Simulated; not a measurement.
Geometry relaxation, with input and output: C4H13AlSi (part 3 of 3)

C4H13AlSi, SMILES C[CH2][Al]([CH3])[SiH2]C; RKS B3LYP/6-31G. It belongs to a series of runs on one base structure; here: end point B relaxed.

Geometry of the input (Å):
```
C  -0.0137  0.2758  -2.3262
C  1.1091  0.1493  -1.3861
Al 0.5210  -0.7191  0.3112
C  0.7536  0.3235  2.0351
Si -0.5715  -2.7766  0.2956
C  -0.7419  -3.4148  -1.4655
H  0.3165  0.7935  -3.2760
H  -0.4693  -0.6505  -2.5864
H  -0.8328  0.9907  -1.8429
H  1.5529  1.1464  -1.1273
H  1.8794  -0.4806  -1.8425
H  0.3524  -0.3465  2.8788
H  0.2795  1.1888  1.9873
H  1.8604  0.3854  2.2029
H  -1.9269  -2.6265  0.8881
H  0.1425  -3.7563  1.0868
H  -1.2523  -2.6394  -2.1022
H  0.2595  -3.6407  -1.8614
H  -1.3366  -4.3416  -1.4479
```

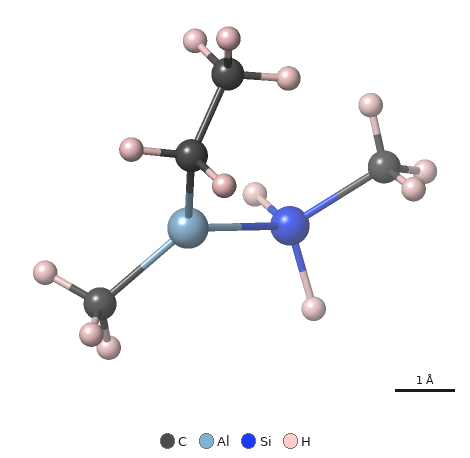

The geometry at step 24 of the log (ball-and-stick view, seen at a tilt).

**Trajectory as extended XYZ, continued**
```
19
Properties=species:S:1:pos:R:3:forces:R:3 step=18 energy=-18833.63487
C     0.0277    0.3567   -2.4703   -0.0334  -0.0107   0.0178
C     1.0521    0.3742   -1.3098    0.0270   0.0080  -0.0268
Al    0.5017   -0.5870    0.3571   -0.0032   0.0023   0.0018
C     0.9366    0.2145    2.1242    0.0045   0.0007   0.0124
Si   -0.7071   -2.7615    0.2592   -0.0009  -0.0044  -0.0069
C    -0.8347   -3.6140   -1.4745    0.0040   0.0034  -0.0045
H     0.4084    0.8837   -3.3558   -0.0044  -0.0053  -0.0012
H    -0.2150   -0.6690   -2.7797    0.0133   0.0494   0.0135
H    -0.9165    0.8447   -2.1879    0.0546  -0.0299  -0.0120
H     1.3061    1.4134   -1.0449   -0.0124  -0.0402  -0.0091
H     1.9996   -0.0786   -1.6565   -0.0456   0.0271   0.0165
H     0.7176   -0.4526    2.9655    0.0021   0.0043  -0.0086
H     0.3631    1.1419    2.2730    0.0040  -0.0069  -0.0027
H     1.9999    0.4902    2.1739   -0.0054   0.0008   0.0004
H    -2.1156   -2.5939    0.7954   -0.0011   0.0039   0.0005
H    -0.0607   -3.7484    1.2111    0.0009   0.0015   0.0016
H    -1.3778   -2.9770   -2.1805    0.0020  -0.0033   0.0046
H     0.1617   -3.8082   -1.8859   -0.0067  -0.0005   0.0015
H    -1.3651   -4.5683   -1.3922    0.0007  -0.0003   0.0012
19
Properties=species:S:1:pos:R:3:forces:R:3 step=19 energy=-18833.63539
C     0.0350    0.3441   -2.4778   -0.0142   0.0031   0.0019
C     1.0418    0.3870   -1.3047    0.0044   0.0094  -0.0042
Al    0.4958   -0.5819    0.3592    0.0274  -0.0192  -0.0131
C     0.9479    0.2083    2.1269   -0.0049   0.0028  -0.0030
Si   -0.7116   -2.7570    0.2568   -0.0052   0.0120   0.0037
C    -0.8405   -3.6131   -1.4749    0.0013   0.0028   0.0006
H     0.4129    0.8807   -3.3587    0.0000  -0.0026  -0.0016
H    -0.1775   -0.6861   -2.7900    0.0039   0.0084   0.0012
H    -0.9238    0.8069   -2.2077    0.0149  -0.0082  -0.0039
H     1.2664    1.4312   -1.0370   -0.0026  -0.0058  -0.0043
H     2.0044   -0.0410   -1.6374   -0.0153   0.0059   0.0121
H     0.7402   -0.4652    2.9651   -0.0018  -0.0077   0.0080
H     0.3722    1.1317    2.2877   -0.0056   0.0086   0.0046
H     2.0099    0.4886    2.1678    0.0064  -0.0004  -0.0046
H    -2.1196   -2.5775    0.7906   -0.0071  -0.0090  -0.0018
H    -0.0718   -3.7429    1.2141    0.0001   0.0006  -0.0009
H    -1.3817   -2.9762   -2.1823    0.0004  -0.0007   0.0017
H     0.1553   -3.8112   -1.8858   -0.0024   0.0001   0.0017
H    -1.3735   -4.5658   -1.3905    0.0000  -0.0003   0.0018
19
Properties=species:S:1:pos:R:3:forces:R:3 step=20 energy=-18833.63390 accepted=F
C     0.0657    0.2934   -2.5099   -0.0690  -0.0373   0.0181
C     1.0059    0.4441   -1.2872    0.1223   0.0425  -0.0302
Al    0.5007   -0.5769    0.3597   -0.0252   0.0228  -0.0039
C     0.9943    0.1775    2.1333    0.0074  -0.0030  -0.0102
Si   -0.7406   -2.7332    0.2551    0.0023   0.0035   0.0094
C    -0.8657   -3.6027   -1.4699   -0.0034  -0.0126   0.0117
H     0.4285    0.8713   -3.3724   -0.0308  -0.0205   0.0241
H    -0.0200   -0.7570   -2.8339    0.0265   0.1765   0.0800
H    -0.9547    0.6503   -2.2869    0.1857  -0.0643  -0.0328
H     1.1055    1.5107   -1.0057   -0.0274  -0.1865  -0.0806
H     2.0325    0.1233   -1.5675   -0.2035   0.0747   0.0326
H     0.8350   -0.5245    2.9595    0.0022   0.0074  -0.0068
H     0.3973    1.0792    2.3388    0.0044  -0.0108   0.0022
H     2.0488    0.4879    2.1442   -0.0032   0.0008   0.0066
H    -2.1533   -2.5360    0.7725    0.0096   0.0067  -0.0035
H    -0.1223   -3.7158    1.2297   -0.0019  -0.0084  -0.0080
H    -1.3990   -2.9677   -2.1843   -0.0032   0.0057  -0.0062
H     0.1297   -3.8128   -1.8748    0.0079   0.0006  -0.0010
H    -1.4064   -4.5506   -1.3790   -0.0006   0.0021  -0.0017
19
Properties=species:S:1:pos:R:3:forces:R:3 step=21 energy=-18833.60052 accepted=F
C     0.0420    0.3470   -2.4858    0.1931  -0.0789   0.0295
C     1.0394    0.4035   -1.3078   -0.0563  -0.1051   0.0334
Al    0.5735   -0.6270    0.3444   -0.4975   0.3569   0.1425
C     0.9573    0.1967    2.1212    0.1255  -0.0716   0.0508
Si   -0.7352   -2.7414    0.2660    0.0865  -0.1961  -0.0445
C    -0.8477   -3.6074   -1.4607   -0.0195  -0.0253  -0.0073
H     0.4142    0.8862   -3.3674    0.0158   0.0310   0.0233
H    -0.1498   -0.6826   -2.7959   -0.0430  -0.1472  -0.0607
H    -0.9163    0.7888   -2.2152   -0.2451   0.1155   0.0390
H     1.2334    1.4477   -1.0342    0.0169   0.0960   0.1131
H     2.0069    0.0076   -1.6341    0.3056  -0.0479  -0.1918
H     0.7526   -0.4798    2.9636    0.0386   0.0808  -0.1021
H     0.3566    1.1114    2.2716    0.0617  -0.1387  -0.0958
H     2.0153    0.4992    2.1728   -0.0640   0.0166   0.0709
H    -2.1591   -2.6137    0.7794    0.0956   0.1265   0.0230
H    -0.0848   -3.7308    1.2138   -0.0260  -0.0190   0.0242
H    -1.3885   -2.9771   -2.1733   -0.0109   0.0008  -0.0230
H     0.1491   -3.8058   -1.8665    0.0265  -0.0011  -0.0116
H    -1.3772   -4.5618   -1.3706   -0.0035   0.0066  -0.0129
19
Properties=species:S:1:pos:R:3:forces:R:3 step=22 energy=-18833.63596
C     0.0425    0.3338   -2.4861    0.0006  -0.0032   0.0035
C     1.0335    0.4016   -1.3010    0.0010  -0.0008  -0.0040
Al    0.4986   -0.5820    0.3579    0.0008   0.0039   0.0021
C     0.9594    0.2000    2.1277    0.0024  -0.0015  -0.0007
Si   -0.7204   -2.7507    0.2575   -0.0013  -0.0028   0.0001
C    -0.8461   -3.6112   -1.4721   -0.0011   0.0004  -0.0003
H     0.4177    0.8793   -3.3628   -0.0007   0.0009  -0.0003
H    -0.1407   -0.7010   -2.8004    0.0023   0.0020   0.0004
H    -0.9300    0.7724   -2.2271    0.0017  -0.0011  -0.0027
H     1.2283    1.4509   -1.0303   -0.0029  -0.0029   0.0014
H     2.0110   -0.0005   -1.6215   -0.0033   0.0028   0.0025
H     0.7660   -0.4818    2.9632    0.0012   0.0014  -0.0026
H     0.3755    1.1166    2.3006    0.0011  -0.0026   0.0009
H     2.0192    0.4906    2.1607   -0.0024   0.0001   0.0000
H    -2.1307   -2.5697    0.7854    0.0010   0.0013  -0.0008
H    -0.0862   -3.7372    1.2180    0.0000   0.0022   0.0006
H    -1.3849   -2.9754   -2.1822   -0.0001  -0.0006  -0.0008
H     0.1500   -3.8122   -1.8802    0.0000   0.0001   0.0005
H    -1.3808   -4.5629   -1.3858   -0.0004   0.0003   0.0001
19
Properties=species:S:1:pos:R:3:forces:R:3 step=23 energy=-18833.63636
C     0.0593    0.3074   -2.5041   -0.0239  -0.0235   0.0164
C     1.0128    0.4316   -1.2915    0.0420   0.0169  -0.0185
Al    0.4970   -0.5771    0.3588   -0.0066   0.0131   0.0060
C     0.9850    0.1833    2.1314    0.0013   0.0018   0.0112
Si   -0.7365   -2.7377    0.2567   -0.0002  -0.0047   0.0019
C    -0.8589   -3.6062   -1.4690   -0.0017  -0.0020  -0.0012
H     0.4282    0.8734   -3.3708   -0.0121  -0.0046   0.0065
H    -0.0574   -0.7380   -2.8231    0.0128   0.0729   0.0312
H    -0.9452    0.6912   -2.2719    0.0717  -0.0279  -0.0158
H     1.1416    1.4923   -1.0150   -0.0143  -0.0728  -0.0277
H     2.0235    0.0862   -1.5830   -0.0764   0.0296   0.0140
H     0.8245   -0.5171    2.9596    0.0052   0.0207  -0.0237
H     0.3855    1.0848    2.3336    0.0172  -0.0240  -0.0011
H     2.0395    0.4953    2.1446   -0.0193  -0.0023   0.0039
H    -2.1492   -2.5444    0.7748    0.0056   0.0033  -0.0010
H    -0.1152   -3.7235    1.2262   -0.0015   0.0019  -0.0009
H    -1.3915   -2.9712   -2.1845    0.0009  -0.0009  -0.0007
H     0.1378   -3.8149   -1.8720   -0.0001   0.0009   0.0006
H    -1.3989   -4.5546   -1.3796   -0.0006   0.0016  -0.0012
19
Properties=species:S:1:pos:R:3:forces:R:3 step=24 energy=-18833.63685
C     0.0604    0.3063   -2.5038   -0.0044  -0.0074   0.0077
C     1.0118    0.4313   -1.2912    0.0135   0.0029  -0.0062
Al    0.4958   -0.5765    0.3594   -0.0016   0.0086   0.0016
C     0.9851    0.1838    2.1315    0.0019  -0.0021  -0.0051
Si   -0.7361   -2.7379    0.2564   -0.0013  -0.0007   0.0033
C    -0.8596   -3.6056   -1.4696   -0.0012  -0.0020   0.0008
H     0.4284    0.8729   -3.3702   -0.0062  -0.0011   0.0021
H    -0.0542   -0.7378   -2.8222    0.0063   0.0245   0.0119
H    -0.9435    0.6878   -2.2724    0.0251  -0.0097  -0.0070
H     1.1390    1.4910   -1.0159   -0.0066  -0.0263  -0.0101
H     2.0215    0.0874   -1.5819   -0.0287   0.0114   0.0062
H     0.8259   -0.5167    2.9588    0.0010   0.0029  -0.0038
H     0.3861    1.0843    2.3350    0.0028  -0.0051   0.0014
H     2.0390    0.4961    2.1440   -0.0031   0.0007   0.0011
H    -2.1482   -2.5441    0.7755    0.0033   0.0013  -0.0009
H    -0.1142   -3.7233    1.2259   -0.0015   0.0001  -0.0017
H    -1.3916   -2.9699   -2.1848    0.0000   0.0006  -0.0011
H     0.1368   -3.8151   -1.8727    0.0013   0.0004   0.0001
H    -1.4005   -4.5535   -1.3806   -0.0006   0.0008  -0.0005
19
Properties=species:S:1:pos:R:3:forces:R:3 step=25 energy=-18833.63713
C     0.0645    0.3001   -2.5061    0.0007  -0.0069   0.0030
C     1.0077    0.4343   -1.2893   -0.0048   0.0028  -0.0007
Al    0.4934   -0.5750    0.3605    0.0038   0.0018  -0.0029
C     0.9897    0.1818    2.1315    0.0012   0.0021   0.0029
Si   -0.7396   -2.7355    0.2570   -0.0007   0.0016   0.0000
C    -0.8622   -3.6021   -1.4697    0.0012   0.0010   0.0000
H     0.4294    0.8707   -3.3710    0.0040   0.0004  -0.0010
H    -0.0363   -0.7448   -2.8239   -0.0015   0.0012  -0.0041
H    -0.9441    0.6701   -2.2802   -0.0010  -0.0019   0.0013
H     1.1241    1.4946   -1.0152   -0.0007   0.0016   0.0017
H     2.0209    0.0993   -1.5742    0.0015   0.0012   0.0014
H     0.8458   -0.5245    2.9566    0.0001  -0.0010  -0.0015
H     0.3815    1.0737    2.3454    0.0004  -0.0020   0.0011
H     2.0396    0.5072    2.1373   -0.0005   0.0003  -0.0018
H    -2.1515   -2.5400    0.7752   -0.0015   0.0002   0.0002
H    -0.1193   -3.7220    1.2261   -0.0006  -0.0012   0.0005
H    -1.3897   -2.9643   -2.1863   -0.0004   0.0004   0.0002
H     0.1347   -3.8148   -1.8699   -0.0002  -0.0005  -0.0001
H    -1.4067   -4.5481   -1.3826   -0.0011  -0.0012   0.0000
19
Properties=species:S:1:pos:R:3:forces:R:3 step=26 energy=-18833.63780
C     0.0803    0.2769   -2.5178   -0.0082  -0.0139   0.0060
C     0.9916    0.4523   -1.2821   -0.0025   0.0062  -0.0087
Al    0.4905   -0.5708    0.3628    0.0007  -0.0009  -0.0027
C     1.0086    0.1717    2.1333    0.0056   0.0138   0.0393
Si   -0.7528   -2.7255    0.2579    0.0021  -0.0002  -0.0034
C    -0.8734   -3.5932   -1.4684    0.0022   0.0022  -0.0028
H     0.4369    0.8638   -3.3754    0.0038  -0.0035   0.0001
H     0.0329   -0.7721   -2.8369   -0.0022   0.0221   0.0007
H    -0.9488    0.6014   -2.3128    0.0176  -0.0094   0.0002
H     1.0590    1.5175   -1.0083   -0.0011  -0.0085  -0.0021
H     2.0243    0.1595   -1.5442   -0.0082   0.0066   0.0028
H     0.9099   -0.5541    2.9497    0.0042   0.0267  -0.0313
H     0.3748    1.0384    2.3801    0.0239  -0.0313  -0.0065
H     2.0473    0.5333    2.1179   -0.0313  -0.0081   0.0019
H    -2.1655   -2.5233    0.7709   -0.0038   0.0023   0.0014
H    -0.1404   -3.7142    1.2295   -0.0002  -0.0019   0.0023
H    -1.3903   -2.9514   -2.1892    0.0003  -0.0012   0.0024
H     0.1242   -3.8156   -1.8621   -0.0031  -0.0009   0.0003
H    -1.4270   -4.5340   -1.3834    0.0002  -0.0002   0.0001
19
Properties=species:S:1:pos:R:3:forces:R:3 step=27 energy=-18833.63050 accepted=F
C     0.1180    0.2235   -2.5434   -0.1036  -0.0974   0.0346
C     0.9554    0.4920   -1.2666    0.0873   0.0694  -0.0685
Al    0.4871   -0.5632    0.3670   -0.0151  -0.0032   0.0079
C     1.0502    0.1490    2.1363    0.0327   0.0765   0.2442
Si   -0.7813   -2.7037    0.2613    0.0104  -0.0038  -0.0132
C    -0.8997   -3.5712   -1.4655    0.0018  -0.0006  -0.0158
H     0.4531    0.8477   -3.3847   -0.0250  -0.0411   0.0167
H     0.1929   -0.8315   -2.8646   -0.0206   0.2700   0.0893
H    -0.9550    0.4424   -2.3855    0.2803  -0.0636  -0.0197
H     0.9103    1.5658   -0.9944    0.0038  -0.1989  -0.0758
H     2.0295    0.2970   -1.4775   -0.2199   0.0569   0.0191
H     1.0573   -0.6200    2.9305    0.0046   0.2298  -0.2206
H     0.3560    0.9533    2.4582    0.2046  -0.2114  -0.0693
H     2.0594    0.5980    2.0751   -0.2317  -0.0864   0.0474
H    -2.1949   -2.4849    0.7641   -0.0066   0.0080   0.0025
H    -0.1873   -3.6991    1.2370    0.0009  -0.0021   0.0047
H    -1.3923   -2.9186   -2.1943    0.0079  -0.0129   0.0148
H     0.0985   -3.8163   -1.8454   -0.0207   0.0009   0.0043
H    -1.4755   -4.4996   -1.3863    0.0089   0.0100  -0.0025
19
Properties=species:S:1:pos:R:3:forces:R:3 step=28 energy=-18833.63723 accepted=F
C     0.0814    0.2725   -2.5177   -0.0402   0.0343  -0.0111
C     0.9886    0.4506   -1.2822    0.0403  -0.0218   0.0213
Al    0.4935   -0.5726    0.3639   -0.0025   0.0031   0.0093
C     1.0107    0.1732    2.1354   -0.0049  -0.0142  -0.0146
Si   -0.7518   -2.7271    0.2578    0.0002   0.0073   0.0193
C    -0.8719   -3.5936   -1.4693   -0.0070  -0.0016   0.0042
H     0.4461    0.8590   -3.3715   -0.0184  -0.0047  -0.0315
H     0.0241   -0.7745   -2.8402    0.0144   0.0100   0.0232
H    -0.9435    0.6074   -2.3103   -0.0073  -0.0174  -0.0323
H     1.0463    1.5167   -1.0111    0.0121   0.0007   0.0122
H     2.0235    0.1663   -1.5445    0.0016   0.0038   0.0159
H     0.9117   -0.5550    2.9491    0.0077   0.0296  -0.0109
H     0.3750    1.0385    2.3804    0.0198  -0.0231   0.0032
H     2.0488    0.5352    2.1185   -0.0231  -0.0038   0.0111
H    -2.1664   -2.5176    0.7683    0.0235  -0.0100  -0.0089
H    -0.1425   -3.7172    1.2316   -0.0128   0.0080  -0.0089
H    -1.3892   -2.9500   -2.1881   -0.0006  -0.0027  -0.0036
H     0.1245   -3.8175   -1.8651   -0.0018   0.0041   0.0071
H    -1.4270   -4.5335   -1.3837   -0.0010  -0.0018  -0.0051
19
Properties=species:S:1:pos:R:3:forces:R:3 step=29 energy=-18833.63795
C     0.0817    0.2751   -2.5187    0.0008   0.0034   0.0014
C     0.9903    0.4537   -1.2820   -0.0016  -0.0023  -0.0018
Al    0.4919   -0.5711    0.3625   -0.0040   0.0014   0.0032
C     1.0100    0.1710    2.1336    0.0031   0.0002   0.0003
Si   -0.7530   -2.7251    0.2583    0.0006  -0.0020  -0.0013
C    -0.8741   -3.5927   -1.4681   -0.0004  -0.0001   0.0000
H     0.4385    0.8625   -3.3758    0.0008  -0.0010  -0.0010
H     0.0364   -0.7731   -2.8382    0.0014  -0.0020  -0.0010
H    -0.9477    0.5972   -2.3149   -0.0003  -0.0019  -0.0002
H     1.0529    1.5188   -1.0081   -0.0011   0.0004   0.0009
H     2.0244    0.1655   -1.5424    0.0016   0.0029  -0.0002
H     0.9140   -0.5555    2.9480    0.0008  -0.0029  -0.0001
H     0.3748    1.0347    2.3822   -0.0018   0.0000  -0.0004
H     2.0466    0.5353    2.1179    0.0013   0.0013  -0.0002
H    -2.1661   -2.5214    0.7706    0.0002   0.0027  -0.0003
H    -0.1426   -3.7148    1.2304   -0.0002   0.0003   0.0006
H    -1.3909   -2.9504   -2.1886   -0.0006   0.0001   0.0001
H     0.1231   -3.8157   -1.8621   -0.0002  -0.0004  -0.0002
H    -1.4283   -4.5332   -1.3831   -0.0002   0.0000   0.0000
```

**Summary**

```tsv
quantity	value
outcome	converged
total energy	−18833.6383 eV
mean-field energy	−18833.6383 eV
largest force (length of the vector) at the end	0.005 eV/Å
hardware	1 thread of Arm Neoverse N1, 24 GiB of memory available, shared host
wall time	6.3 min
peak memory	0.24 GiB
```
